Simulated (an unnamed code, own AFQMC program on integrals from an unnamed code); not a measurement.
# BH3− (doublet): AFQMC on the coupled-cluster ladder at scale of all distances = 1.000, aug-cc-pVDZ, part 2 of 2

unnamed code, Gaussian basis, and an in-house AFQMC program on its integrals; all values are calculated; aug-cc-pVDZ, frozen cores.

**10. Phaseless AFQMC, CISD trial on UHF**

It reads the integrals that the CCSD(T) run on this determinant wrote.

The run is started by

```bash
$ afqmc ham --method phaseless --trial cisd --walkers 60 --populations 1 --least-time 40 --time-step 0.005 --steps-per-block 50 --equilibration-blocks 28 --max-blocks 300 --target-error 0.00032 --factor-cut 1e-05 --start spin_pure --seed 2846 --release-times 0.24,0.51,0.99,1.62,2.4 --release-step 0.03 --release-every 4 --taylor-order 6
```

Output:

```text
orbitals 49  electrons 4 3  factors 396 of 479
reference energy -26.36490278 Eh
CCSD correlation -0.14011913 Eh in 11 cycles, weight of the determinant in the CISD state 0.9117
energy of the start -26.504976 Eh
 block  time / (1/Eh)  mean weight  energy / Eh
     1     0.250  0.9999  -26.504086
     2     0.500  1.0001  -26.505781
     3     0.750  0.9981  -26.506317
     4     1.000  1.0005  -26.507513
     5     1.250  1.0014  -26.508241
     6     1.500  0.9998  -26.508656
     7     1.750  1.0006  -26.509646
     8     2.000  0.9987  -26.509609
     9     2.250  1.0002  -26.506900
    10     2.500  0.9978  -26.506360
    13     3.250  0.9996  -26.510478
    17     4.250  0.9998  -26.509172
    21     5.250  0.9997  -26.509478
    25     6.250  0.9985  -26.506458
    29     7.250  1.0008  -26.508929
    33     8.250  0.9999  -26.508817
    37     9.250  1.0019  -26.510694
    41    10.250  1.0014  -26.509053
    45    11.250  1.0006  -26.508700
    49    12.250  1.0016  -26.507927
    53    13.250  0.9989  -26.510912
    57    14.250  0.9998  -26.509780
    61    15.250  0.9994  -26.506278
    65    16.250  0.9991  -26.508472
    69    17.250  0.9987  -26.511828
    73    18.250  0.9990  -26.512373
    77    19.250  1.0004  -26.509240
    81    20.250  0.9991  -26.510738
    85    21.250  0.9998  -26.508838
    89    22.250  1.0003  -26.509281
    93    23.250  1.0005  -26.507322
    97    24.250  1.0009  -26.509550
   101    25.250  0.9997  -26.510042
   105    26.250  1.0000  -26.508140
   109    27.250  1.0000  -26.508554
   113    28.250  1.0010  -26.513405
   117    29.250  1.0009  -26.507427
   121    30.250  0.9995  -26.515954
   125    31.250  1.0007  -26.510805
   129    32.250  1.0010  -26.511868
   133    33.250  0.9989  -26.512897
   137    34.250  1.0005  -26.507176
   141    35.250  1.0008  -26.510435
   145    36.250  1.0001  -26.509938
   149    37.250  0.9995  -26.508174
   153    38.250  0.9988  -26.509142
   157    39.250  0.9998  -26.507797
   161    40.250  0.9998  -26.506736
   165    41.250  0.9986  -26.507303
   169    42.250  0.9997  -26.508901
   173    43.250  1.0029  -26.508865
   177    44.250  0.9995  -26.507769
   181    45.250  1.0023  -26.511186
   185    46.250  1.0004  -26.509756
blocks merged  error / Eh  count
     1  0.000157  160
     2  0.000194  80
     4  0.000235  40
     8  0.000294  20
    16  0.000288  10
released: time / (1/Eh)  energy / Eh  error  mean overlap
  0.24  -26.509540  0.000259  0.9819
  0.51  -26.509464  0.000231  0.9785
  0.99  -26.509048  0.000237  0.9847
  1.62  -26.508659  0.000253  1.0087
  2.40  -26.509358  0.000306  0.9851
energy -26.509427 +/- 0.000294 Eh
```

Energy -721.3583 ± 0.0080 eV. The run doesn't count as converged. Caveats: constraint bias not in the error; error not settled.

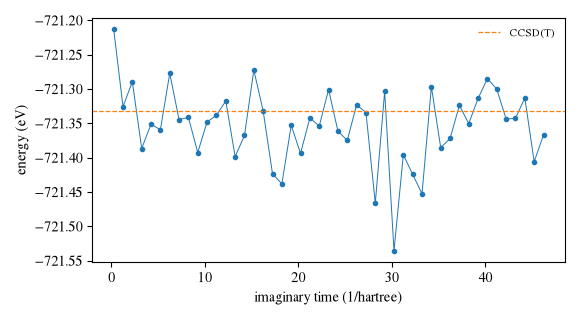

Block energies along the walk.

**11. Phaseless AFQMC, single-determinant trial on UHF**

It reads the integrals that the CCSD(T) run on this determinant wrote.

The run is started by

```bash
$ afqmc ham --method phaseless --trial hf --walkers 120 --populations 1 --least-time 40 --time-step 0.005 --steps-per-block 20 --equilibration-blocks 112 --max-blocks 600 --target-error 0.0009600000000000001 --factor-cut 1e-05 --start spin_pure --seed 3481 --taylor-order 6
```

Output:

```text
orbitals 49  electrons 4 3  factors 396 of 479
reference energy -26.36490278 Eh
CCSD correlation -0.14011913 Eh in 11 cycles, weight of the determinant in the CISD state 0.9117
energy of the start -26.364968 Eh
 block  time / (1/Eh)  mean weight  energy / Eh
     1     0.100  0.9992  -26.392615
     2     0.200  0.9993  -26.413541
     3     0.300  1.0010  -26.429897
     4     0.400  1.0001  -26.440830
     5     0.500  1.0014  -26.452236
     6     0.600  1.0009  -26.461952
     7     0.700  1.0003  -26.466922
     8     0.800  1.0015  -26.469995
     9     0.900  1.0013  -26.478213
    10     1.000  1.0017  -26.482565
    18     1.800  0.9999  -26.510435
    35     3.500  1.0003  -26.506092
    52     5.200  1.0001  -26.508723
    69     6.900  1.0001  -26.500389
    86     8.600  1.0016  -26.507039
   103    10.300  0.9998  -26.495303
   120    12.000  1.0013  -26.505505
   137    13.700  0.9999  -26.512241
   154    15.400  0.9991  -26.516582
   171    17.100  0.9989  -26.499149
   188    18.800  0.9994  -26.494368
   205    20.500  0.9992  -26.522237
   222    22.200  1.0002  -26.522641
   239    23.900  0.9983  -26.521396
   256    25.600  1.0008  -26.517797
   273    27.300  0.9991  -26.514090
   290    29.000  1.0008  -26.509442
   307    30.700  1.0003  -26.503229
   324    32.400  0.9997  -26.515363
   341    34.100  1.0006  -26.518439
   358    35.800  1.0009  -26.499021
   375    37.500  0.9998  -26.505894
   392    39.200  1.0011  -26.525456
   409    40.900  0.9991  -26.525197
   426    42.600  1.0015  -26.512025
   443    44.300  1.0006  -26.518840
   460    46.000  1.0004  -26.511849
   477    47.700  0.9988  -26.509075
   494    49.400  1.0017  -26.497783
   511    51.100  1.0022  -26.501198
   528    52.800  0.9982  -26.512310
   545    54.500  0.9992  -26.503436
   562    56.200  1.0002  -26.527705
   579    57.900  0.9998  -26.515925
   596    59.600  0.9999  -26.496541
   613    61.300  1.0002  -26.514204
   630    63.000  0.9988  -26.495261
   647    64.700  1.0014  -26.511354
   664    66.400  0.9984  -26.513354
   681    68.100  1.0010  -26.520228
   698    69.800  0.9998  -26.496855
blocks merged  error / Eh  count
     1  0.000399  600
     2  0.000537  300
     4  0.000708  150
     8  0.000911  75
    16  0.001123  37
    32  0.001210  18
    64  0.001339  9
energy -26.508919 +/- 0.001210 Eh
```

Energy -721.3444 ± 0.0329 eV. Caveats: constraint bias not in the error.

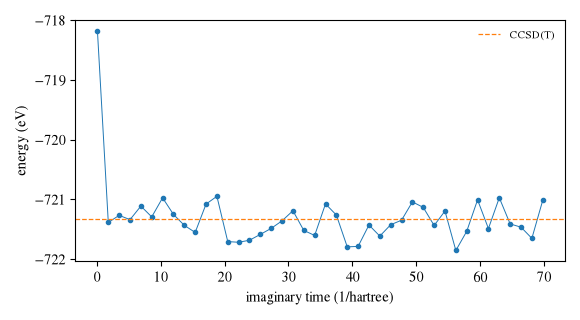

Block energies along the walk.

**12. Free-projection AFQMC, CISD trial on UHF**

It reads the integrals that the CCSD(T) run on this determinant wrote.

The run is started by

```bash
$ afqmc ham --method free --trial cisd --walkers 60 --time-step 0.03 --max-blocks 80 --target-error 0.00032 --factor-cut 1e-05 --seed 5504 --times 0,0.3,0.6,1.2,1.8,2.4,3.6,4.8,6 --taylor-order 8
```

Output:

```text
orbitals 49  electrons 4 3  factors 396 of 479
reference energy -26.36490278 Eh
CCSD correlation -0.14011913 Eh in 11 cycles, weight of the determinant in the CISD state 0.9117
repeat  energy at the last time / Eh  error
    10  -26.509942  0.000603
    20  -26.510131  0.000531
    30  -26.510338  0.000470
    40  -26.510009  0.000402
    50  -26.509434  0.000425
    60  -26.509379  0.000364
    70  -26.509318  0.000325
    80  -26.509448  0.000305
time / (1/Eh)  energy / Eh  error  mean overlap
  0.00  -26.504848  0.000053  1.0954
  0.30  -26.507069  0.000082  1.0975
  0.60  -26.507997  0.000107  1.1023
  1.20  -26.508862  0.000123  1.0953
  1.80  -26.509198  0.000123  1.1005
  2.40  -26.508938  0.000192  1.1113
  3.60  -26.509091  0.000184  1.1297
  4.80  -26.509494  0.000280  1.1182
  6.00  -26.509448  0.000305  1.1189
energy -26.509448 +/- 0.000305 Eh
```

Energy -721.3588 ± 0.0083 eV. Caveats: remainder of the start not in the error.

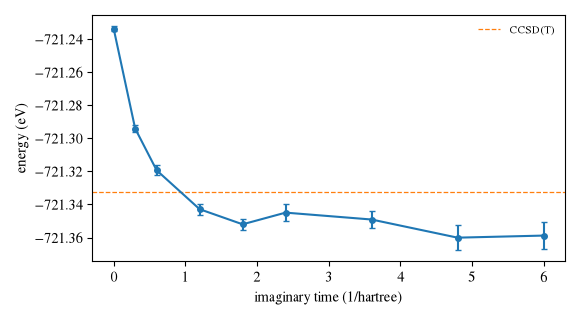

Energy against projection time, with error bars.

**13. All levels side by side**

On the UHF determinant, counted from CCSDT(Q) (a yardstick, not exact):

```tsv
level	energy (eV)	from CCSDT(Q) (kJ/mol)	statistical error (kJ/mol)
HF	-717.4256	+379.2	
MP2	-720.5479	+77.9	
CCSD	-721.2384	+11.3	
CCSD(T)	-721.3327	+2.2	
CCSDT(Q)	-721.3553	0.0	
Phaseless AFQMC, single-determinant trial, step 0.005, 120 walkers	-721.3444	+1.0	3.2
Free-projection AFQMC, CISD trial, step 0.03, 60 walkers	-721.3588	-0.3	0.8
```

The functionals' totals stand on their own zeros and serve differences with other points: PBE -722.518 eV; r2SCAN -723.401 eV; PBE0 -722.775 eV; B3LYP -724.283 eV; wB97M-V -722.968 eV; B2PLYP -722.795 eV.

**14. Summary of results**

This closing draws on all 2 parts.

| quantity | value |
| --- | --- |
| CCSD(T) on UHF from CCSDT(Q) | +2.2 kJ/mol |
| Phaseless AFQMC, single-determinant trial on UHF from CCSDT(Q) | +1.0 ± 3.2 kJ/mol |
| Free-projection AFQMC, CISD trial on UHF from CCSDT(Q) | -0.3 ± 0.8 kJ/mol |

What this shows: Free projection has no constraint; at the last time it gives -0.3 ± 0.8 kJ/mol, and from a start that isn't spin pure other spins can mix in. Error bars are statistical and leave out the constraint, the time step and what remains of the start.

The anion's highest level is positive in at least one run, so there the basis alone may hold the extra electron.
